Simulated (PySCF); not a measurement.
## Excited-state calculation, with input and output: C3H2O

The run: excited-state calculation of C3H2O (propiolaldehyde), SMILES C#CC=O. Method and program: TDDFT PBE0/def2-SVPD, vertical, gas phase, core orbitals frozen in the response (PySCF 2.14.0).

The geometry comes from this level: GFN2-xTB, MD frame at 800 fs, 400 K. It belongs to a series of runs on one base structure; here: MD frame at 800 fs, 400 K.

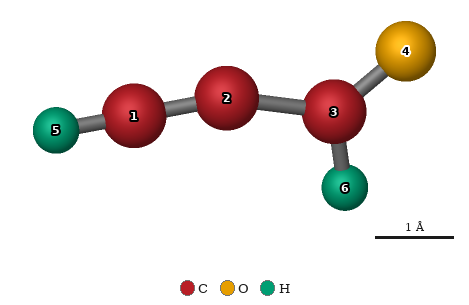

Fig. 1: The structure (ball-and-stick view, seen at an oblique angle; atoms are numbered from 1 in the order of the input). Bond lengths as drawn: C–C 1.22 to 1.44 Å, C–H 1.04 to 1.08 Å and C–O 1.21 Å.

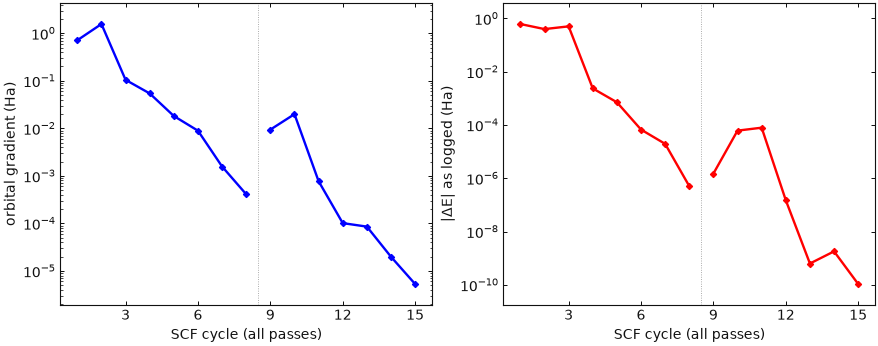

Fig. 2: Convergence of the self-consistent field: orbital gradient and size of the energy change against the SCF cycle. The dotted line marks the change from a coarse to the final integration grid. The first 8 cycles use a coarse grid, the final grid takes over at cycle 9, and the field converges after 15 cycles in all.

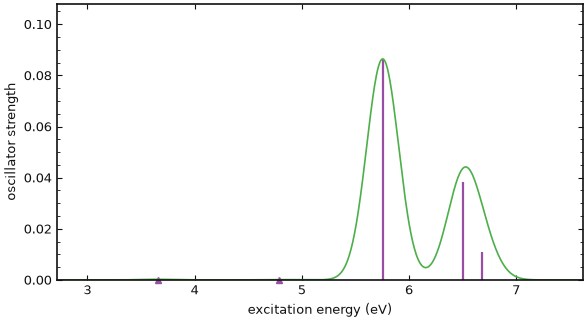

Fig. 3: Computed excitations as sticks (degenerate states added up, dark ones marked on the axis), with a Gaussian envelope of 0.35 eV full width at half maximum, scaled to the tallest. Of the 5 states the lowest lies at 3.65 eV (f = 0.000); the strongest line is at 5.75 eV, or 215 nm (f = 0.086).

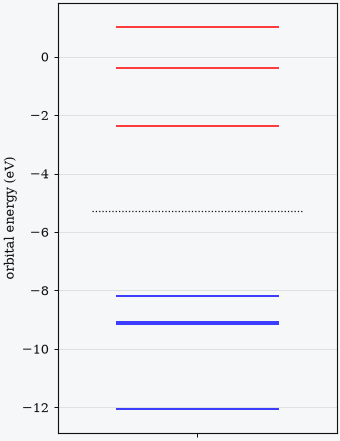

Fig. 4: Orbital energies near the frontier; the dotted line parts filled from empty levels, and levels within 0.02 eV of each other stand side by side. Highest filled −8.20 eV, lowest empty −2.38 eV, 5.82 eV apart.

The input and output of the run follow.

### Input
```
{"job": {"kind": "uv", "xc": "PBE0", "basis": "def2-SVPD", "nstates": 5, "ntriplets": 0}, "charge": 0, "multiplicity": 1}
C      1.029700    -0.222500    -0.306100
C      0.119100    -1.023600    -0.194700
C     -1.029300    -1.817100    -0.533400
O     -1.527300    -2.772400     0.013400
H      1.754700     0.528000    -0.300800
H     -1.378900    -1.533900    -1.514800
```

The first line tells a small driver script what to run in PySCF; the rest is the geometry in Å.

Command:
```bash
OMP_NUM_THREADS=1 python <driver script> task.json out
```

### Log
```
coarse grid: 5584 points
cycle   1  E = -190.1418749197  dE =  6.154e-01  |g| = 7.120e-01  |ddm| = 4.843e+00
cycle   2  E = -189.7445755330  dE =  3.973e-01  |g| = 1.563e+00  |ddm| = 2.456e+00
cycle   3  E = -190.2474669807  dE = -5.029e-01  |g| = 1.046e-01  |ddm| = 1.681e+00
cycle   4  E = -190.2498245794  dE = -2.358e-03  |g| = 5.419e-02  |ddm| = 3.349e-01
cycle   5  E = -190.2505354586  dE = -7.109e-04  |g| = 1.816e-02  |ddm| = 1.137e-01
cycle   6  E = -190.2506025461  dE = -6.709e-05  |g| = 8.909e-03  |ddm| = 2.826e-02
cycle   7  E = -190.2506220632  dE = -1.952e-05  |g| = 1.571e-03  |ddm| = 1.068e-02
cycle   8  E = -190.2506225680  dE = -5.048e-07  |g| = 4.098e-04  |ddm| = 2.715e-03
final grid: 55576 points
cycle   9  E = -190.2857721010  dE = -1.494e-06  |g| = 9.393e-03  |ddm| = 6.893e-02
cycle  10  E = -190.2857108698  dE =  6.123e-05  |g| = 1.987e-02  |ddm| = 2.587e-02
cycle  11  E = -190.2857898552  dE = -7.899e-05  |g| = 7.713e-04  |ddm| = 1.711e-02
cycle  12  E = -190.2857900048  dE = -1.496e-07  |g| = 1.014e-04  |ddm| = 1.403e-03
cycle  13  E = -190.2857900054  dE = -6.288e-10  |g| = 8.560e-05  |ddm| = 2.946e-04
cycle  14  E = -190.2857900072  dE = -1.797e-09  |g| = 1.986e-05  |ddm| = 1.056e-04
cycle  15  E = -190.2857900073  dE = -1.069e-10  |g| = 5.310e-06  |ddm| = 3.892e-05
converged SCF energy = -190.2857900073

Static polarisability (au): isotropic 38.247, principal 24.582 29.762 60.397

Singlet excitations
state   eV       nm        f      main configurations
  1   3.6547    339.2   0.00024   H->L 0.98
  2   4.7841    259.2   0.00011   H-1->L 0.84, H-2->L 0.14
  3   5.7545    215.5   0.08643   H-2->L 0.62, H-1->L+1 0.13, H-1->L 0.10
  4   6.5023    190.7   0.03829   H->L+1 0.82, H-1->L+1 0.10
  5   6.6822    185.5   0.01107   H-2->L+1 0.77, H-1->L+1 0.11
```

### Key numbers

| quantity | value |
| --- | --- |
| outcome | converged |
| total energy | −190.285790 hartree |
| HOMO | −8.20 eV |
| LUMO | −2.38 eV |
| dipole moment | 3.39 D |
| mean polarisability | 38.25 a.u. |
| lowest excitation | 3.65 eV |
| hardware | 1 CPU thread, shared host |
| wall time | 9.7 s |
| peak memory | 0.41 GiB |

Hardware: one thread of Intel Xeon at 2.5 GHz. The machine was shared with other jobs.
